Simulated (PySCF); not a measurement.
# C8H6: reorganisation energies

Wanted: reorganisation energies for C8H6 (`C#Cc1ccccc1`).

Programs: PySCF 2.14.0, with routines of our own; each step states its level. All values are computed. Atoms count from 0.

## 1. The starting structure

14 atoms, charge 0, multiplicity 1; geometry from: GFN2-xTB.

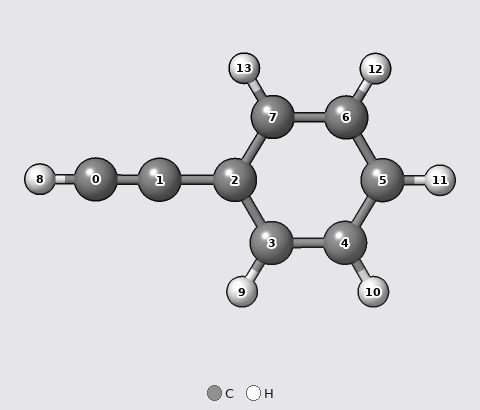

The starting geometry (carbon grey, hydrogen white).

## 2. Relaxing the molecule at B3LYP/def2-SVP

The job: settings as JSON, then the geometry in Å.

```
{"job": {"xc": "B3LYP", "basis": "def2-SVP", "grid": 1, "kind": "geom"}, "charge": 0, "multiplicity": 1}
C      2.207096     1.885720     1.640080
C      1.413064     1.207935     1.047423
C      0.475544     0.407163     0.350370
C     -0.045130     0.836748    -0.870157
C     -0.958321     0.049805    -1.545424
C     -1.361344    -1.164818    -1.013631
C     -0.847849    -1.593829     0.199818
C      0.067693    -0.816043     0.882216
H      2.901135     2.478157     2.158022
H      0.271195     1.785709    -1.278920
H     -1.358373     0.385052    -2.491363
H     -2.075617    -1.776534    -1.544493
H     -1.163065    -2.539580     0.616122
H      0.473294    -1.145959     1.827772
```

Started as:

```bash
> OMP_NUM_THREADS=1 python excited_run.py task.json out
```

The driver reads the jobs from task.json and runs them one after another.

Standard output:

```text
step   0  E = -308.17276780  max force = 0.013293
step   1  E = -308.17552039  max force = 0.002395
step   2  E = -308.17553164  max force = 0.000399
optimisation converged
```

It took 17 s on 1 thread of Arm Neoverse V2, shared host; peak memory 0.62 GiB.

Step by step:

| step | energy from step 0 (eV) | largest force component (eV/Å) |
| --- | --- | --- |
| 0 | 0.0000 | 0.6836 |
| 1 | -0.0749 | 0.1232 |
| 2 | -0.0752 | 0.0205 |

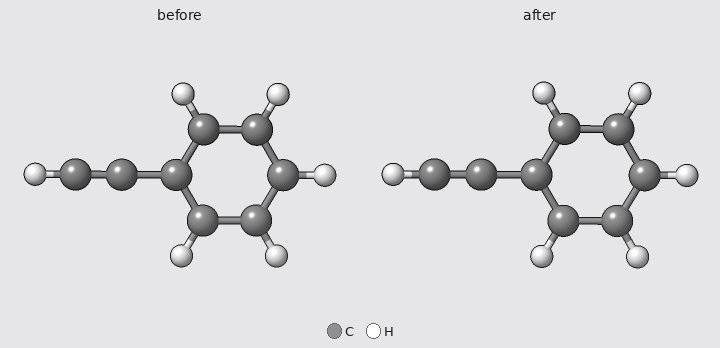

The geometry before (left) and after (right).

Distances of close pairs at the start and the end, largest changes first:

| bond | before (Å) | after (Å) | change (Å) |
| --- | --- | --- | --- |
| C0–H8 | 1.049 | 1.074 | +0.024 |
| C1–C2 | 1.416 | 1.433 | +0.017 |
| C2–C3 | 1.395 | 1.411 | +0.016 |
| C2–C7 | 1.395 | 1.411 | +0.016 |
| C0–C1 | 1.200 | 1.214 | +0.014 |
| C5–C6 | 1.386 | 1.399 | +0.013 |
| C6–C7 | 1.382 | 1.395 | +0.013 |
| C4–C5 | 1.386 | 1.399 | +0.013 |

The final coordinates are the input of the step that follows.

| at the end point | value |
| --- | --- |
| point group (found at 0.08 Å tolerance) | C2v |
| rotational constants (GHz, main isotopes) | 5.651, 1.518, 1.196 |
| dipole moment (D) | 0.65 |

## 3. Relaxation after adding or removing an electron (C₈H₆+ (doublet)): UKS B3LYP/def2-SVP

The job: settings as JSON, then the geometry in Å.

```
{"job": {"kind": "ionopt", "ions": [1], "xc": "B3LYP", "basis": "def2-SVP", "grid": 1}, "charge": 1, "multiplicity": 2}
C      2.251545     2.067654     1.681365
C      1.448578     1.380044     1.083715
C      0.501080     0.567658     0.379140
C     -0.027171     0.997535    -0.856342
C     -0.948959     0.206201    -1.541682
C     -1.357614    -1.021244    -1.009160
C     -0.839709    -1.456400     0.215450
C      0.082558    -0.671638     0.907669
H      2.961425     2.675840     2.209244
H      0.294342     1.956205    -1.268738
H     -1.351450     0.549852    -2.497989
H     -2.080262    -1.638839    -1.548445
H     -1.156781    -2.414684     0.634747
H      0.489040    -1.008310     1.863660
```

Level: UKS B3LYP/def2-SVP geometry optimisation of the ion from the geometry of its parent, gas phase.

Standard output:

```text
step       E/Eh        max force   <S^2>
  0    -307.85607593   0.075878   0.7650
  1    -307.86284633   0.009856   0.7684
  2    -307.86383333   0.007155   0.7683
  3    -307.86428363   0.009515   0.7682
  4    -307.86480511   0.002299   0.7683
  5    -307.86481898   0.001863   0.7683
  6    -307.86488944   0.000562   0.7683
  7    -307.86488159   0.001547   0.7682
  8    -307.86489446   0.000158   0.7682
optimisation converged
```

Wall time 1.8 min (1 thread of Arm Neoverse V2, shared host); peak memory 0.63 GiB.

Key values:

| quantity | value |
| --- | --- |
| geometry moved (RMSD) | 0.026 Å |
| ⟨S²⟩ | 0.768 |

Bonds of the start that changed most:

| bond | start (Å) | end (Å) |
| --- | --- | --- |
| C1–C2 | 1.433 | 1.393 |
| C2–C3 | 1.411 | 1.441 |
| C7–C2 | 1.411 | 1.441 |
| C4–C5 | 1.399 | 1.418 |
| C5–C6 | 1.399 | 1.418 |
| C3–C4 | 1.395 | 1.377 |

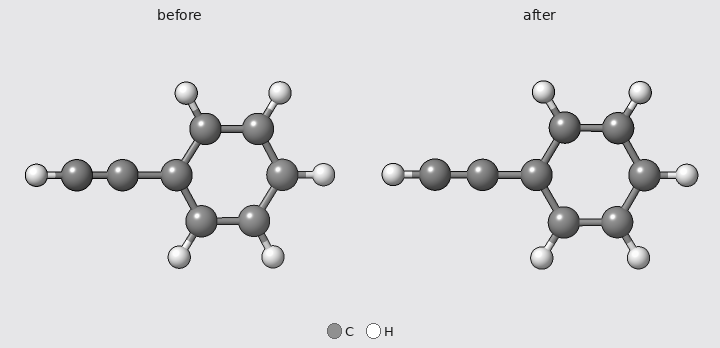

Before and after.

Mulliken spin populations:

C0 0.43; C1 -0.06; C2 0.26; C3 0.08; C4 -0.05; C5 0.34; C6 -0.05; C7 0.08; H8 -0.02; H9 0.00; H10 0.00; H11 -0.01; H12 0.00; H13 0.00

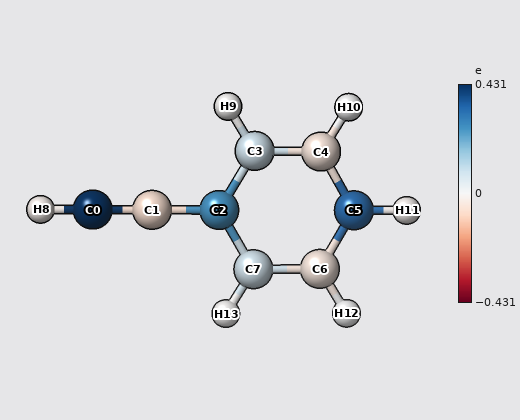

Mulliken spin populations, as colours on the atoms.

The fields below are evaluated on a grid from the run's orbitals.

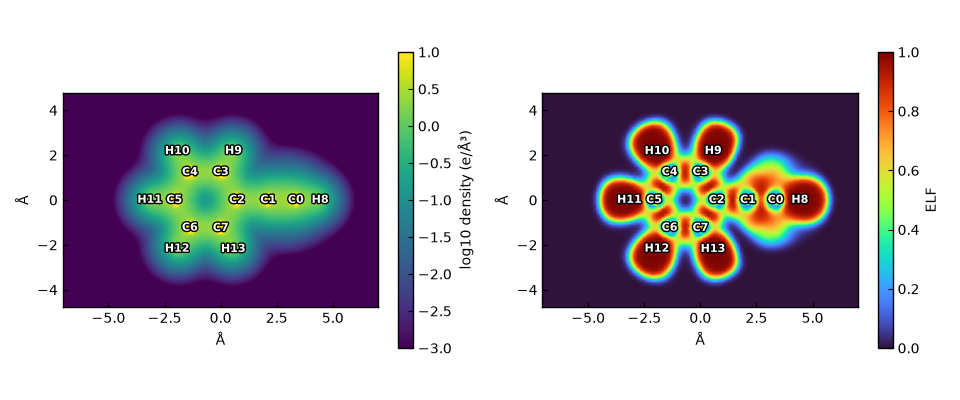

Density (left) and ELF (right) in a plane through or near 14 of the atoms.

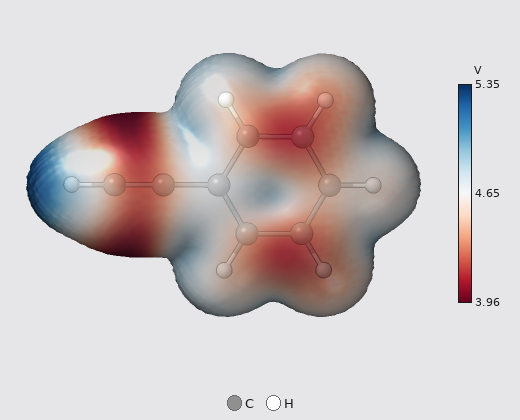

The potential that a unit positive charge feels on the 0.002 e/bohr³ surface, from 3.96 V near C0 to 5.35 V near H8.

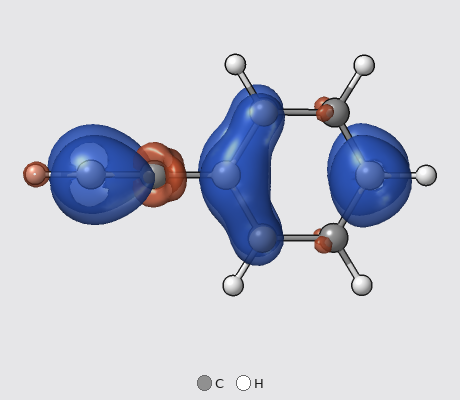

Spin density at ±0.02 e/Å³ (alpha excess blue, beta excess red).

## 4. Reorganisation energies: UKS B3LYP/def2-SVP

Settings changed since step 3:

```diff
@@ -1,2 +1,2 @@
-{"job": {"kind": "ionopt", "ions": [1], "xc": "B3LYP", "basis": "def2-SVP", "grid": 1}, "charge": 1, "multiplicity": 2}
+{"job": {"kind": "reorg", "ions": [1, -1], "xc": "B3LYP", "basis": "def2-SVP", "grid": 1}, "charge": 0, "multiplicity": 1}
 C      2.251545     2.067654     1.681365
```

Method: UKS B3LYP/def2-SVP four-point reorganisation energy, gas phase.

Standard output:

```text
final grid: 56272 points
cycle   1  E = -308.1346785958  dE =  1.128e+00  |g| = 3.728e-01  |ddm| = 5.069e+00
cycle   2  E = -308.1413992333  dE = -6.721e-03  |g| = 3.491e-01  |ddm| = 1.120e+00
cycle   3  E = -308.1744414816  dE = -3.304e-02  |g| = 6.156e-02  |ddm| = 4.694e-01
cycle   4  E = -308.1749547413  dE = -5.133e-04  |g| = 4.413e-02  |ddm| = 1.212e-01
cycle   5  E = -308.1754755326  dE = -5.208e-04  |g| = 1.450e-02  |ddm| = 5.763e-02
cycle   6  E = -308.1755261203  dE = -5.059e-05  |g| = 4.376e-03  |ddm| = 1.583e-02
cycle   7  E = -308.1755312634  dE = -5.143e-06  |g| = 1.184e-03  |ddm| = 5.033e-03
cycle   8  E = -308.1755316310  dE = -3.676e-07  |g| = 1.227e-04  |ddm| = 1.244e-03
cycle   9  E = -308.1755316345  dE = -3.457e-09  |g| = 4.704e-05  |ddm| = 1.866e-04
cycle  10  E = -308.1755316350  dE = -5.386e-10  |g| = 1.201e-05  |ddm| = 6.239e-05
converged SCF energy = -308.1755316350

hole transfer: vertical 8.5717 eV, relaxation of the ion converged
  adiabatic 8.4529 eV, lambda(ion) 0.1188, lambda(parent) 0.1203, total 0.2391 eV

electron transfer: vertical -0.8270 eV, relaxation of the ion skipped
```

Wall time 15 s (1 thread of Arm Neoverse V2, shared host); peak memory 0.63 GiB.

## 5. What came out

| quantity | value |
| --- | --- |
| point group | C2v |
| rotational constants (main isotopes) | 5.65, 1.52, 1.20 GHz |
| geometry moved (RMSD) (step 3, UKS B3LYP/def2-SVP) | 0.026 Å |
| hole reorganisation energy (step 4, UKS B3LYP/def2-SVP) | 0.2391 eV |

Over 2 steps the energy fell by 0.075 eV; of the close pairs, C0–H8 changed most, 1.049 to 1.074 Å. In step 3 (relaxation after adding or removing an electron), among the bonds C1–C2 changes most, from 1.433 to 1.393 Å.
